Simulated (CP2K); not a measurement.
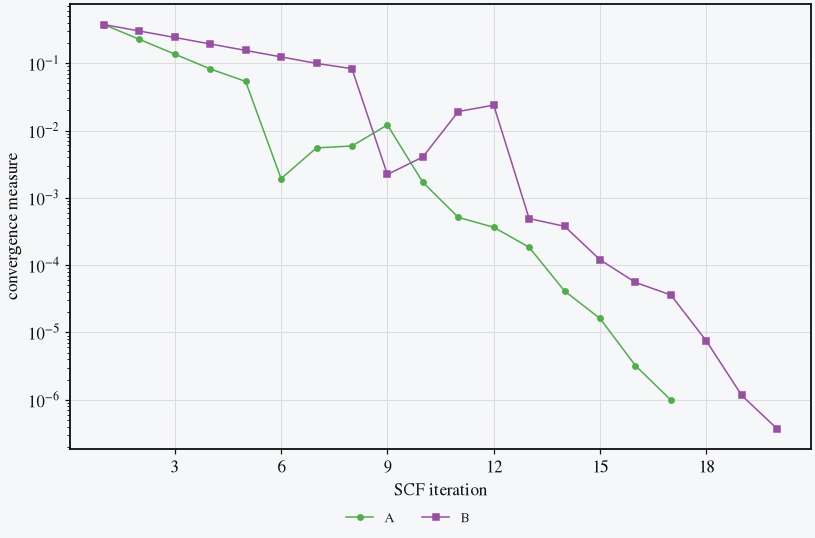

Two SCF runs that differ in one setting.
System: C4H9O (SMILES [CH2]OC(C)C), multiplicity 2.
Method: UHF PM6-FM in CP2K 2026.2.

A: usual settings
B: alpha set to 0.2 (from 0.4)

Which runs converged, and in how many iterations?

Answer. Run A converged in 17 iterations. Run B converged in 20 iterations. CP2K mixes the density linearly, with weight alpha, until the error falls below EPS_DIIS, and only then turns to DIIS. That happens at step 5 with the usual settings and at step 8 in the changed run. Both end at the same energy within 1 meV.

Timing: two timed runs behind this (inputs of 14 atoms) needed 0.28 s of wall time each, on one thread of Arm Neoverse V1. The hosts were shared with other jobs, which can slow a run.
